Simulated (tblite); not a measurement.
Geometry relaxation, with input and output: C$_{2}$H$_{8}$O$_{2}$SeSi$_{2}$

System: C$_{2}$H$_{8}$O$_{2}$SeSi$_{2}$.
Method: GFN2-xTB geometry optimisation, gas phase (tblite 0.8.0).

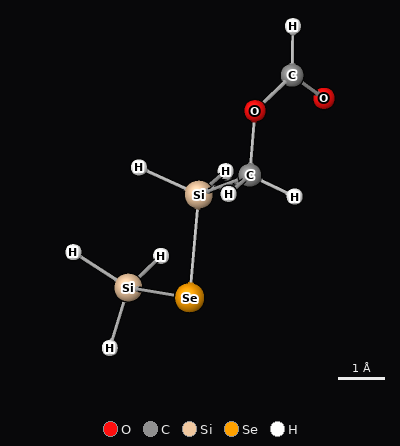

**Figure 1.** The structure as given in the input (ball-and-stick view, seen at a tilt).

### Summary

```json
{"quantity": "outcome", "value": "converged"}
{"quantity": "total energy", "value": "−631.0102 eV"}
{"quantity": "hardware", "value": "1 CPU thread, shared host"}
{"quantity": "wall time", "value": "1.4 s"}
{"quantity": "peak memory", "value": "1 GiB"}
```

### Input
```
{"job": {"xc": "GFN2-xTB", "basis": "xTB", "kind": "relax"}, "charge": 0, "multiplicity": 1}
O      2.755600     0.944700    -1.201300
C      3.177800     0.418300    -0.155000
O      2.537000    -0.678800     0.442400
C      1.322900    -1.227700    -0.087300
Si    -0.148300    -0.160900     0.362900
Se    -2.056400    -1.128000    -0.444200
Si    -3.299600     0.596200     0.379900
H      4.087600     0.805500     0.319000
H      1.171500    -2.235600     0.382200
H      1.389500    -1.364700    -1.175600
H     -0.241400    -0.026500     1.815200
H      0.011400     1.167900    -0.247800
H     -3.131900     0.671800     1.852000
H     -4.714100     0.361300     0.068100
H     -2.866100     1.864500    -0.228100
```

The first line tells a small driver script what to run in tblite; the rest is the geometry in Å.

Launched with:
```bash
OMP_NUM_THREADS=1 python <driver script> task.json out
```

### Output
```
step      E/eV     max force
  0    -630.24717    3.979
  1    -630.40201    4.173
  2    -630.52718    1.148
  3    -630.56593    0.854
  4    -630.65112    0.510
  5    -630.66481    0.305
  6    -630.67891    0.235
  7    -630.68314    0.187
  8    -630.68862    0.169
  9    -630.69173    0.178
 10    -630.69528    0.178
 11    -630.69851    0.202
 12    -630.70233    0.180
 13    -630.70653    0.165
 14    -630.71073    0.203
 15    -630.71375    0.163
 16    -630.71576    0.117
 17    -630.71752    0.103
 18    -630.71950    0.122
 19    -630.72156    0.140
 20    -630.72339    0.125
 21    -630.72494    0.122
 22    -630.72644    0.123
 23    -630.72814    0.117
 24    -630.73034    0.130
 25    -630.73341    0.166
 26    -630.73730    0.213
 27    -630.74078    0.173
 28    -630.74286    0.128
 29    -630.74428    0.135
 30    -630.74572    0.124
 31    -630.74732    0.116
 32    -630.74903    0.108
 33    -630.75055    0.131
 34    -630.75196    0.110
 35    -630.75345    0.174
 36    -630.75570    0.134
 37    -630.75899    0.165
 38    -630.76138    0.139
 39    -630.76350    0.390
 40    -630.76789    0.277
 41    -630.77355    0.276
 42    -630.78266    0.233
 43    -630.78626    0.392
 44    -630.78817    0.583
 45    -630.79583    0.851
 46    -630.79894    0.314
 47    -630.80355    0.214
 48    -630.80740    0.361
 49    -630.81262    0.504
 50    -630.82301    0.502
 51    -630.83636    0.290
 52    -630.84659    0.829
 53    -630.85721    0.344
 54    -630.86984    0.393
 55    -630.88671    0.655
 56    -630.89799    0.374
 57    -630.91229    0.647
 58    -630.92509    0.313
 59    -630.93169    0.490
 60    -630.93770    0.296
 61    -630.94328    0.221
 62    -630.94923    0.192
 63    -630.95275    0.200
 64    -630.95512    0.128
 65    -630.95752    0.160
 66    -630.96036    0.171
 67    -630.96344    0.155
 68    -630.96586    0.130
 69    -630.96819    0.138
 70    -630.97046    0.145
 71    -630.97256    0.134
 72    -630.97447    0.140
 73    -630.97593    0.103
 74    -630.97704    0.097
 75    -630.97797    0.103
 76    -630.97912    0.114
 77    -630.98082    0.112
 78    -630.98312    0.143
 79    -630.98580    0.179
 80    -630.98867    0.149
 81    -630.99139    0.117
 82    -630.99353    0.091
 83    -630.99499    0.089
 84    -630.99612    0.087
 85    -630.99722    0.076
 86    -630.99849    0.087
 87    -631.00000    0.096
 88    -631.00157    0.084
 89    -631.00285    0.060
 90    -631.00363    0.043
 91    -631.00397    0.044
 92    -631.00414    0.043
 93    -631.00430    0.039
 94    -631.00430    0.039
 95    -631.00438    0.034
 96    -631.00454    0.031
 97    -631.00467    0.036
 98    -631.00486    0.052
 99    -631.00503    0.053
100    -631.00522    0.033
101    -631.00535    0.024
102    -631.00545    0.022
103    -631.00555    0.034
104    -631.00570    0.043
105    -631.00591    0.044
106    -631.00611    0.034
107    -631.00626    0.032
108    -631.00638    0.029
109    -631.00650    0.030
110    -631.00661    0.027
111    -631.00670    0.025
112    -631.00676    0.023
113    -631.00683    0.021
114    -631.00692    0.023
115    -631.00701    0.024
116    -631.00708    0.028
117    -631.00716    0.029
118    -631.00727    0.029
119    -631.00740    0.033
120    -631.00750    0.028
121    -631.00757    0.021
122    -631.00761    0.018
123    -631.00766    0.018
124    -631.00773    0.023
125    -631.00781    0.029
126    -631.00792    0.028
127    -631.00805    0.029
128    -631.00819    0.030
129    -631.00833    0.027
130    -631.00845    0.024
131    -631.00854    0.021
132    -631.00861    0.023
133    -631.00867    0.020
134    -631.00871    0.017
135    -631.00876    0.020
136    -631.00882    0.023
137    -631.00886    0.022
138    -631.00890    0.017
139    -631.00892    0.009
140    -631.00894    0.015
141    -631.00897    0.016
142    -631.00900    0.016
143    -631.00901    0.013
144    -631.00902    0.008
145    -631.00903    0.007
146    -631.00904    0.008
147    -631.00904    0.006
148    -631.00905    0.006
149    -631.00905    0.006
150    -631.00906    0.008
151    -631.00907    0.009
152    -631.00907    0.006
153    -631.00908    0.007
154    -631.00908    0.008
155    -631.00909    0.009
156    -631.00911    0.010
157    -631.00912    0.012
158    -631.00914    0.014
159    -631.00917    0.013
160    -631.00919    0.014
161    -631.00921    0.019
162    -631.00924    0.017
163    -631.00927    0.017
164    -631.00931    0.023
165    -631.00938    0.025
166    -631.00945    0.017
167    -631.00951    0.017
168    -631.00955    0.018
169    -631.00960    0.022
170    -631.00964    0.023
171    -631.00969    0.018
172    -631.00972    0.013
173    -631.00975    0.012
174    -631.00979    0.017
175    -631.00982    0.018
176    -631.00984    0.009
177    -631.00985    0.008
178    -631.00986    0.007
179    -631.00987    0.007
180    -631.00988    0.013
181    -631.00990    0.016
182    -631.00993    0.014
183    -631.00995    0.008
184    -631.00997    0.005
185    -631.00998    0.006
186    -631.00999    0.006
187    -631.01000    0.007
188    -631.01000    0.005
189    -631.01001    0.007
190    -631.01002    0.007
191    -631.01002    0.005
192    -631.01003    0.005
193    -631.01003    0.005
194    -631.01004    0.005
195    -631.01004    0.005
196    -631.01005    0.005
197    -631.01005    0.005
198    -631.01006    0.005
199    -631.01006    0.006
200    -631.01007    0.007
201    -631.01008    0.008
202    -631.01009    0.010
203    -631.01010    0.008
204    -631.01011    0.008
205    -631.01012    0.011
206    -631.01013    0.014
207    -631.01015    0.015
208    -631.01017    0.010
209    -631.01018    0.010
210    -631.01019    0.006
211    -631.01019    0.008
212    -631.01020    0.008
213    -631.01020    0.010
214    -631.01021    0.011
215    -631.01022    0.008
216    -631.01023    0.007
217    -631.01024    0.006
218    -631.01024    0.005
219    -631.01024    0.004
```

### Trajectory as extended XYZ (Å, eV, eV/Å), 7 of the 12 frames kept, from step=0 to step=219
```
15
Properties=species:S:1:pos:R:3:forces:R:3 step=0 energy=-630.24717
O     2.7556    0.9447   -1.2013    1.0140  -1.5050   2.9040
C     3.1778    0.4183   -0.1550   -2.9560  -0.4540  -2.6250
O     2.5370   -0.6788    0.4424    1.5010   1.8090  -0.5400
C     1.3229   -1.2277   -0.0873    0.4760  -0.6600  -0.1410
Si   -0.1483   -0.1609    0.3629   -0.3740   0.7830  -0.1240
Se   -2.0564   -1.1280   -0.4442    0.1820   0.1410   0.1430
Si   -3.2996    0.5962    0.3799   -0.4550   0.4010   0.3180
H     4.0876    0.8055    0.3190   -0.3380  -0.6820   0.4070
H     1.1715   -2.2356    0.3822    0.5610   0.7470  -0.3500
H     1.3895   -1.3647   -1.1756    0.1560   0.0330   0.2110
H    -0.2414   -0.0265    1.8152    0.0160  -0.0360   0.0690
H     0.0114    1.1679   -0.2478   -0.0710  -0.1400   0.0950
H    -3.1319    0.6718    1.8520    0.0340  -0.0790  -0.4050
H    -4.7141    0.3613    0.0681    0.2390  -0.1100  -0.0300
H    -2.8661    1.8645   -0.2281    0.0140  -0.2480   0.0690
15
Properties=species:S:1:pos:R:3:forces:R:3 step=39 energy=-630.76350
O     2.4801    1.0660   -0.8105    0.2050  -0.2050   0.2610
C     3.0973    0.2921   -0.1276   -0.0530   0.0710  -0.1600
O     2.6810   -0.8862    0.2679   -0.0140   0.0780  -0.0080
C     1.3642   -1.2616   -0.1459    0.0060   0.0250   0.0150
Si    0.0686    0.0552    0.3409    0.0810   0.1780   0.0490
Se   -1.8993   -0.9397   -0.2220   -0.0180  -0.0960  -0.0250
Si   -3.4673    0.6134    0.3850    0.0830  -0.0780  -0.0100
H     4.1189    0.4707    0.2559   -0.1080   0.0020  -0.0720
H     1.1723   -2.2066    0.3637   -0.0100  -0.0190  -0.0750
H     1.3575   -1.4302   -1.2267    0.0210  -0.0130   0.0320
H     0.1726    0.2137    1.7935   -0.0260  -0.0460   0.0680
H     0.1063    1.3708   -0.2691   -0.1050   0.0170  -0.1050
H    -3.4091    0.7371    1.8332   -0.0290   0.0050   0.0820
H    -4.7039    0.0332   -0.1074   -0.0710  -0.0070   0.0100
H    -3.1435    1.8801   -0.2483    0.0370   0.0870  -0.0630
15
Properties=species:S:1:pos:R:3:forces:R:3 step=79 energy=-630.98580
O     2.3528    1.1456    0.2568    0.1060  -0.1200   0.0800
C     3.0942    0.2091    0.0622   -0.0970   0.0620  -0.0870
O     2.7328   -0.9961   -0.2221   -0.0290  -0.0170   0.0780
C     1.3243   -1.2349   -0.2871   -0.0520  -0.0270  -0.0040
Si    0.2436    0.2508    0.2766   -0.0900  -0.0120  -0.0810
Se   -1.7677   -0.9682    0.2140    0.0840   0.0340   0.0080
Si   -3.4511    0.5488    0.4175    0.0970   0.0120   0.0670
H     4.1890    0.2924    0.0931    0.0090   0.0800   0.0210
H     1.1243   -2.1275    0.3102    0.0320   0.0500   0.0270
H     1.0907   -1.4908   -1.3234   -0.0070   0.0000  -0.0200
H     0.3103    0.6510    1.6749    0.0570  -0.0360  -0.0040
H     0.0606    1.2749   -0.7436   -0.0540  -0.0340   0.0070
H    -3.6538    0.8789    1.8265    0.0490  -0.0070  -0.0380
H    -4.5967   -0.1549   -0.1291   -0.0780   0.0080  -0.0520
H    -3.0577    1.7288   -0.3439   -0.0260   0.0070  -0.0010
15
Properties=species:S:1:pos:R:3:forces:R:3 step=119 energy=-631.00740
O     2.2321    1.1532    0.3374    0.0100  -0.0100  -0.0100
C     3.0187    0.2750    0.0700   -0.0030   0.0050   0.0240
O     2.7225   -0.9406   -0.2406   -0.0050   0.0200  -0.0140
C     1.3288   -1.2643   -0.2734    0.0010  -0.0090   0.0100
Si    0.1787    0.1824    0.2414    0.0220  -0.0140   0.0200
Se   -1.7993   -1.0501    0.0717   -0.0010   0.0040  -0.0050
Si   -3.3531    0.5714    0.4111    0.0220   0.0080  -0.0140
H     4.1060    0.4366    0.0715   -0.0050   0.0090  -0.0070
H     1.1908   -2.1228    0.3868   -0.0050  -0.0060  -0.0110
H     1.1017   -1.5956   -1.2894    0.0060  -0.0080   0.0140
H     0.2117    0.5302    1.6562   -0.0080  -0.0080  -0.0160
H    -0.0117    1.2125   -0.7693    0.0040   0.0090  -0.0100
H    -3.4060    0.8697    1.8372   -0.0060   0.0050   0.0140
H    -4.5943    0.0016   -0.0870   -0.0230   0.0000   0.0020
H    -2.9312    1.7488   -0.3411   -0.0100  -0.0030   0.0030
15
Properties=species:S:1:pos:R:3:forces:R:3 step=139 energy=-631.00892
O     2.2263    1.1393    0.3897   -0.0050   0.0040  -0.0010
C     3.0158    0.2816    0.0705   -0.0010   0.0000   0.0050
O     2.7268   -0.9290   -0.2652   -0.0080   0.0020   0.0030
C     1.3374   -1.2748   -0.2594   -0.0070   0.0060  -0.0020
Si    0.1786    0.1729    0.2340    0.0000   0.0060  -0.0070
Se   -1.8096   -1.0325   -0.0140    0.0040   0.0010   0.0010
Si   -3.3552    0.5797    0.4052    0.0070  -0.0060   0.0010
H     4.0991    0.4635    0.0356    0.0030  -0.0070   0.0020
H     1.2210   -2.1163    0.4267    0.0080   0.0020  -0.0020
H     1.0990   -1.6394   -1.2606    0.0010  -0.0040   0.0010
H     0.1686    0.5057    1.6518    0.0000  -0.0070  -0.0030
H     0.0263    1.2150   -0.7728   -0.0020  -0.0050   0.0010
H    -3.3544    0.8591    1.8372   -0.0010   0.0020  -0.0040
H    -4.6169    0.0151   -0.0490    0.0070   0.0010   0.0050
H    -2.9673    1.7679   -0.3472   -0.0060   0.0060   0.0000
15
Properties=species:S:1:pos:R:3:forces:R:3 step=179 energy=-631.00987
O     2.2068    1.1448    0.3871    0.0010  -0.0060   0.0020
C     3.0061    0.2802    0.1138   -0.0010   0.0010   0.0040
O     2.7274   -0.9335   -0.2188   -0.0030   0.0030  -0.0030
C     1.3381   -1.2754   -0.2699   -0.0010  -0.0010  -0.0010
Si    0.1672    0.1750    0.1839    0.0020  -0.0060   0.0030
Se   -1.8186   -1.0231   -0.1055    0.0050  -0.0030   0.0000
Si   -3.3388    0.5809    0.4181   -0.0020   0.0040   0.0020
H     4.0908    0.4570    0.1242    0.0010  -0.0010   0.0010
H     1.1938   -2.1180    0.4094    0.0030   0.0000  -0.0020
H     1.1392   -1.6380   -1.2803   -0.0040   0.0010   0.0000
H     0.1240    0.5018    1.6027    0.0020   0.0060  -0.0020
H     0.0391    1.2140   -0.8284    0.0020   0.0020  -0.0030
H    -3.2165    0.8815    1.8406    0.0000   0.0030  -0.0020
H    -4.6281   -0.0038    0.0849    0.0000  -0.0030  -0.0010
H    -3.0351    1.7646   -0.3794   -0.0040  -0.0020   0.0020
15
Properties=species:S:1:pos:R:3:forces:R:3 step=219 energy=-631.01024
O     2.2210    1.1368    0.4063   -0.0030   0.0000   0.0020
C     3.0149    0.2661    0.1374    0.0000   0.0000  -0.0040
O     2.7281   -0.9414   -0.2109    0.0020  -0.0010   0.0030
C     1.3364   -1.2697   -0.2795   -0.0010   0.0000   0.0000
Si    0.1721    0.1878    0.1681    0.0000   0.0030   0.0010
Se   -1.8152   -1.0016   -0.1438   -0.0010  -0.0020   0.0010
Si   -3.3478    0.5770    0.4210    0.0000   0.0030  -0.0010
H     4.1013    0.4303    0.1656   -0.0010   0.0020   0.0000
H     1.1776   -2.1151    0.3930   -0.0010  -0.0020  -0.0020
H     1.1446   -1.6240   -1.2943   -0.0010  -0.0010  -0.0010
H     0.1126    0.5188    1.5853    0.0010  -0.0010  -0.0020
H     0.0658    1.2286   -0.8452    0.0020   0.0000   0.0020
H    -3.1621    0.9135    1.8285    0.0010   0.0000   0.0010
H    -4.6348   -0.0505    0.1653    0.0020   0.0000   0.0000
H    -3.1191    1.7513   -0.4143   -0.0010  -0.0020  -0.0010
```

Hardware: one thread of Arm Neoverse V2. The machine was shared with other jobs.
